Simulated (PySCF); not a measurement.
## C3H11ClP2Si: NMR shielding calculation

System: C3H11ClP2Si.
Method: GIAO PBE0/cc-pVDZ NMR shielding, non-relativistic, gas phase (PySCF 2.14.0).

The geometry comes from this level: GFN2-xTB. Figures and captions count atoms from 1; the log counts them from 0 in places.

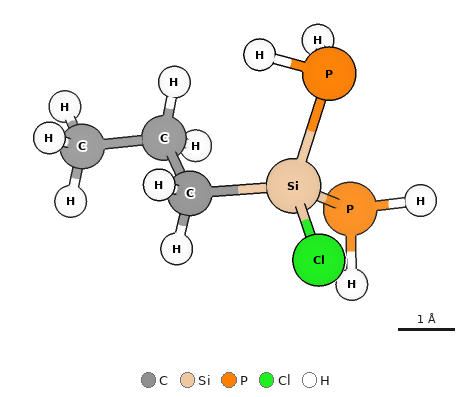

The structure as given in the input (ball-and-stick view, seen at a tilt).

## The input
```
{"job": {"kind": "nmr", "xc": "PBE0", "basis": "cc-pVDZ", "pop": false}, "charge": 0, "multiplicity": 1}
C     -2.611849     0.251888    -0.433492
C     -1.088815     0.292723    -0.434806
C     -0.506482    -0.263885     0.860857
Si     1.412721    -0.288100     0.832296
P      2.348329     1.760457     0.557324
P      2.009952    -1.619415    -0.909403
Cl     2.042191    -0.981985     2.652710
H     -3.009468     0.842801     0.389185
H     -3.006160     0.650727    -1.365078
H     -2.964414    -0.770971    -0.321551
H     -0.709988    -0.290307    -1.278837
H     -0.754864     1.324975    -0.569959
H     -0.857880     0.332554     1.704634
H     -0.880376    -1.277973     1.014185
H      1.960548     1.845246    -0.769390
H      1.225836     2.440975     0.996341
H      1.968300    -2.787294    -0.167055
H      3.369731    -1.465288    -0.696320
```

The first line tells a small driver script what to run in PySCF; the rest is the geometry in Å.

Launched with:
```bash
OMP_NUM_THREADS=1 python <driver script> task.json out
```

## Log
```
coarse grid: 16576 points
cycle   1  E = -1552.6583158448  dE =  4.703e-01  |g| = 4.150e-01  |ddm| = 7.218e+00
cycle   2  E = -1552.6462910106  dE =  1.202e-02  |g| = 4.733e-01  |ddm| = 1.953e+00
cycle   3  E = -1552.7087192562  dE = -6.243e-02  |g| = 4.475e-02  |ddm| = 9.919e-01
cycle   4  E = -1552.7092934398  dE = -5.742e-04  |g| = 1.375e-02  |ddm| = 1.356e-01
cycle   5  E = -1552.7093542988  dE = -6.086e-05  |g| = 3.684e-03  |ddm| = 3.872e-02
cycle   6  E = -1552.7093586356  dE = -4.337e-06  |g| = 8.336e-04  |ddm| = 1.021e-02
final grid: 140240 points
cycle   7  E = -1552.7365993087  dE = -2.119e-05  |g| = 8.601e-03  |ddm| = 6.445e-02
cycle   8  E = -1552.7365878486  dE =  1.146e-05  |g| = 1.068e-02  |ddm| = 3.642e-02
cycle   9  E = -1552.7366201690  dE = -3.232e-05  |g| = 7.396e-04  |ddm| = 2.032e-02
cycle  10  E = -1552.7366203292  dE = -1.602e-07  |g| = 1.414e-04  |ddm| = 1.606e-03
cycle  11  E = -1552.7366203343  dE = -5.090e-09  |g| = 3.848e-05  |ddm| = 3.390e-04
cycle  12  E = -1552.7366203347  dE = -3.988e-10  |g| = 1.273e-05  |ddm| = 1.030e-04
```

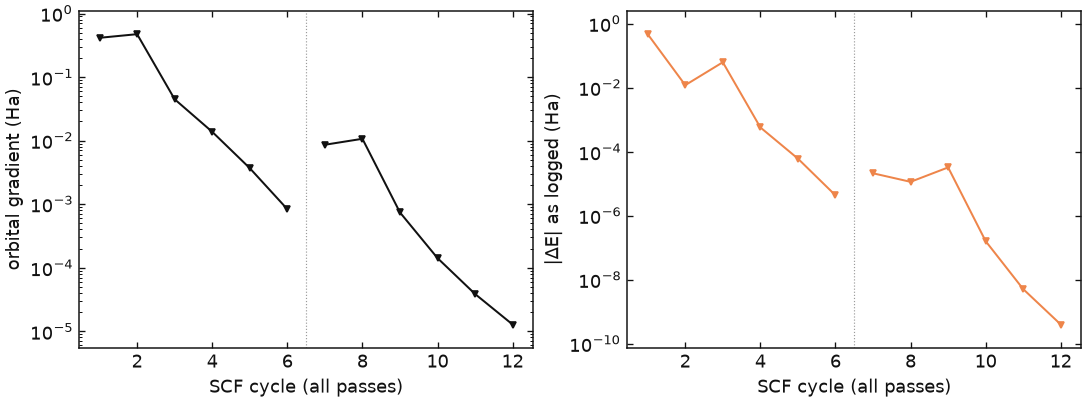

Convergence of the self-consistent field: orbital gradient and size of the energy change against the SCF cycle. The dotted line marks the change from a coarse to the final integration grid. The first 6 cycles use a coarse grid, the final grid takes over at cycle 7, and the field converges after 12 cycles in all.

```
converged SCF energy = -1552.7366203347

GIAO shielding tensors (ppm)
atom      isotropic    diamagn.    paramagn.     s11        s22        s33       span
  0 C      179.273     244.153     -64.879    166.663    171.924    199.233     32.570
  1 C      176.438     247.476     -71.038    168.847    176.309    184.156     15.309
  2 C      165.535     246.255     -80.720    145.019    164.026    187.560     42.540
  3 Si     369.892     884.363    -514.470    331.340    354.558    423.779     92.439
  4 P      632.568     968.050    -335.482    580.384    640.906    676.415     96.031
  5 P      623.367     968.703    -345.336    568.432    629.419    672.250    103.819
  6 Cl     920.726    1148.702    -227.976    894.012    898.446    969.719     75.708
  7 H       30.827      29.429       1.398     26.644     29.098     36.737     10.093
  8 H       30.444      28.293       2.150     25.710     27.649     37.971     12.261
  9 H       30.841      29.682       1.159     26.670     29.184     36.668      9.997
 10 H       30.127      33.684      -3.557     23.588     32.057     34.734     11.146
 11 H       30.374      34.194      -3.820     24.173     32.249     34.701     10.528
 12 H       30.496      32.367      -1.870     26.444     30.731     34.315      7.871
 13 H       30.468      32.628      -2.160     26.547     30.762     34.093      7.546
 14 H       30.642      32.474      -1.832     25.734     28.825     37.368     11.635
 15 H       30.507      32.144      -1.637     25.523     28.450     37.549     12.026
 16 H       30.503      30.067       0.437     25.452     27.772     38.286     12.834
 17 H       30.403      29.213       1.190     25.358     28.380     37.471     12.112
```

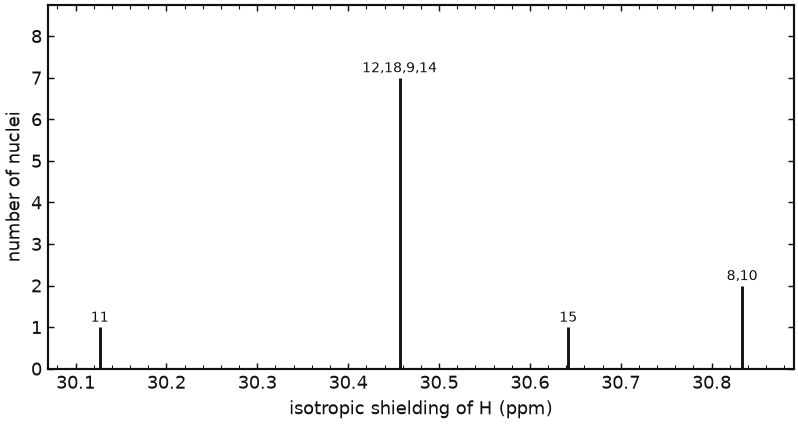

Isotropic shieldings of the hydrogen nuclei in this fixed geometry, labelled by atom number; shielding grows to the right, so chemical shift grows to the left. The least shielded is H11 (30.1 ppm), the most shielded H10 (30.8 ppm).

## Summary

```tsv
quantity	value
outcome	converged
total energy	−1552.736620 hartree
HOMO	−7.41 eV
LUMO	0.17 eV
dipole moment	1.78 D
isotropic shielding, C	165.5 to 179.3 ppm
isotropic shielding, Si	369.9 ppm
isotropic shielding, P	623.4 to 632.6 ppm
isotropic shielding, Cl	920.7 ppm
isotropic shielding, H	30.1 to 30.8 ppm
hardware	1 CPU thread, shared host
wall time	28 s
peak memory	0.9 GiB
```

Hardware used: one thread of AMD EPYC 7R43. The machine was shared with other jobs.
